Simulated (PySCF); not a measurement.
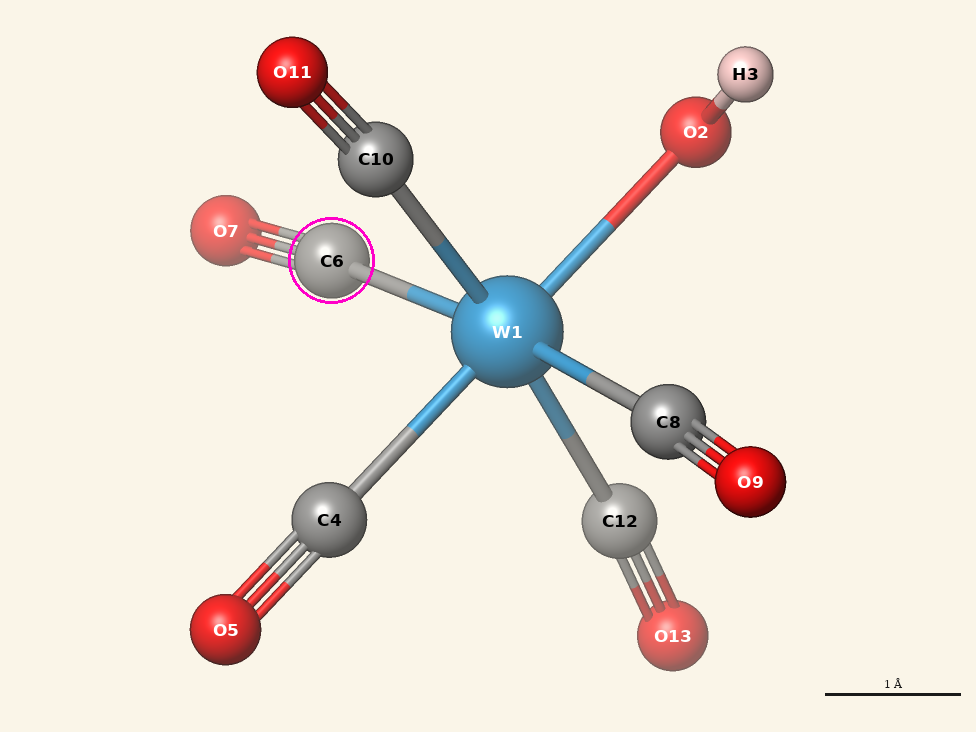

Orthographic view. Depth is shown by fading: the farther an atom, the more it takes the colour of the background. Charge −1, singlet. The computed structure is the end point of a PBE0-D3(BJ)/def2-SVP optimisation. No frequency run is at hand to confirm it as a minimum.

Question: Name the neighbours of the circled atom.

Answer: The circled atom is C6; it is bonded to W1, O7.

Question: What is the shortest path along bonds from the circled atom to H3?

Answer: C6–W1–O2–H3, 3 bonds; through space the two are 3.75 Å apart.

Question: Of W1 and C12, which is nearer the viewer?

Answer: W1; the bond to C12 points away from the viewer, so it looks shorter than its 2.06 Å.

Timing: the PBE0-D3(BJ)/def2-SVP geometry optimisation behind this (13 atoms in its input) took 3.3 min of wall time on one thread of Intel Xeon 6975P-C, with a peak memory of 0.87 GiB. The host was shared, so the time is rough.
